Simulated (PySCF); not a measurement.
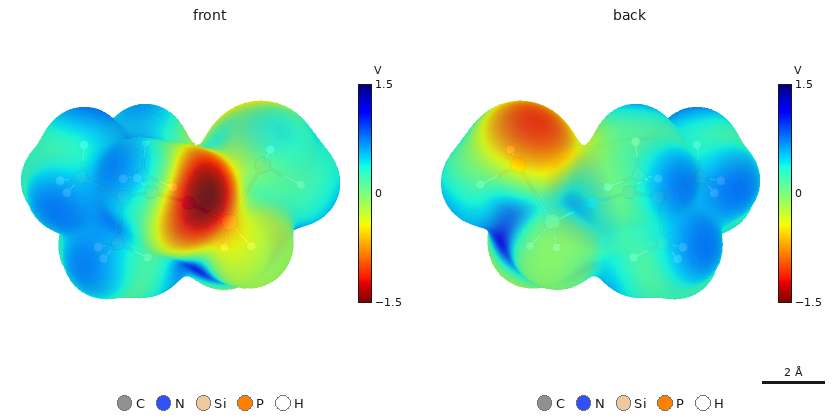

Figure. C$_{5}$H$_{14}$NPSi (SMILES CC(C)(C)/C=N\[SiH2]P). The molecular electrostatic potential painted on the density surface at 0.002 e/bohr³, seen from the front and from behind; the colour scale runs from red (negative) to blue (positive).

Geometry: GFN2-xTB.

Computed with PBE0/pcSseg-1, SCF density, gas phase, non-relativistic (PySCF 2.14.0).

```xyz
22

C    -1.3411   -1.1429   -0.8826
C    -1.1329    0.0509    0.0565
C    -2.4687    0.4478    0.6881
C    -0.5562    1.2393   -0.7181
C    -0.1635   -0.3539    1.1451
N     1.0329   -0.6996    1.0348
Si    2.2927   -0.8383   -0.1039
P     3.3693    1.1284    0.0527
H    -0.3956   -1.4619   -1.3118
H    -1.7696   -1.9823   -0.3388
H    -2.0187   -0.8700   -1.6886
H    -2.3386    1.2898    1.3647
H    -3.1793    0.7374   -0.0828
H    -2.8922   -0.3837    1.2478
H    -0.4287    2.0953   -0.0587
H    -1.2278    1.5203   -1.5264
H     0.4134    0.9916   -1.1435
H    -0.5777   -0.3490    2.1571
H     2.0673   -1.0180   -1.5501
H     3.0401   -1.9850    0.4128
H     4.5855    0.6033   -0.3384
H     3.6789    0.9997    1.3913
```

Question: Which sites attract a positive test charge, and which a negative one?

Answer: A positive charge is drawn to the negative regions and a negative charge to the positive ones. The most negative region (about −1.5 V) lies over N6, the most positive (about +1.0 V) over Si7. N6 is a likely acceptor of a hydrogen bond.

Question: How polar is the molecule by this calculation?

Answer: Its dipole moment is 1.84 D.

Timing: the PBE0/pcSseg-1 NMR shielding run behind this (22 atoms in its input) took 55 s (wall time) on one thread of Arm Neoverse V1, with a peak memory of 1 GiB. The host was shared with other jobs.
